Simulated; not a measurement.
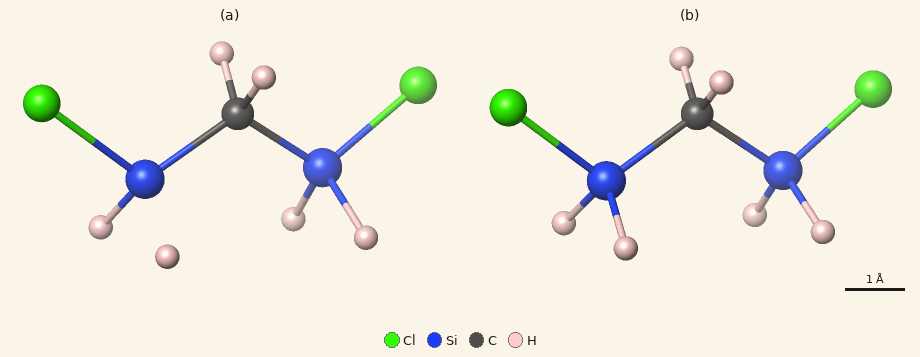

The structure of CH$_{6}$Cl$_{2}$Si$_{2}$ before (left) and after (right) a relaxation, at one scale.

A ball-and-stick model, seen at a tilt.

Computed with RKS r2SCANh/aug-cc-pVTZ.

Input file:
```yaml
crystal:
  periodic: [false, false, false]
  atoms:
    - {symbol: Cl, position_ang: [-3.297346, -1.604154, 0.504744]}
    - {symbol: Si, position_ang: [-1.485722, -0.781416, -0.540796]}
    - {symbol: C, position_ang: [-0.190433, 0.003825, 0.734278]}
    - {symbol: Si, position_ang: [1.537151, 0.526896, -0.080548]}
    - {symbol: Cl, position_ang: [3.090417, 1.408420, 1.637587]}
    - {symbol: H, position_ang: [-2.082487, 0.482247, -1.633862]}
    - {symbol: H, position_ang: [-0.837421, -1.911302, -1.562530]}
    - {symbol: H, position_ang: [-0.744327, 0.907402, 1.461281]}
    - {symbol: H, position_ang: [-0.046421, -0.862806, 1.662770]}
    - {symbol: H, position_ang: [1.311765, 2.062608, -1.201635]}
    - {symbol: H, position_ang: [2.429409, -0.396204, -0.968918]}
basis:
  gaussian: {orbitals: aug-cc-pVTZ}
hamiltonian: {xc: {name: r2SCANh}}
relax: {f_tol: 0.001, max_steps: 2}
output: {forces: true}
```

Run as
```bash
dft run in.yaml --threads 2 --pin off --events-out ev --progress --plain --max-ram 32768MiB --backend cuda --devices 0, --max-vram 18GiB
```

> Summarise the run.

The relaxation stopped without meeting its thresholds, so the last structure isn't shown to be converged. The input was poor on purpose: steps. The energy falls by 276.4 kJ/mol in 1 geometry step. Largest force component: 3.4 eV/Å at the start, 1.9 eV/Å at the end. H10 moves most after the best rigid fit: 0.19 Å. By element the largest moves are H 0.19 Å, Cl 0.15 Å, Si 0.13 Å, C 0.02 Å. Among the contacts that change: Si4–H10 1.915 → 1.609 Å, Si2–H6 1.774 → 1.572 Å, Si4–Cl5 2.478 → 2.300 Å, C3–H8 1.285 → 1.185 Å. Bond angles that change, for instance: C3–Si4–H11 125.2° → 117.2°, Si4–C3–H8 115.0° → 109.9°, H6–Si2–H7 103.7° → 107.0°. The run took about 18 s of wall time on a shared GPU.

Hardware: one NVIDIA H100 GPU, with 2 threads (processor not recorded). The GPU was shared, and the program was a development build.
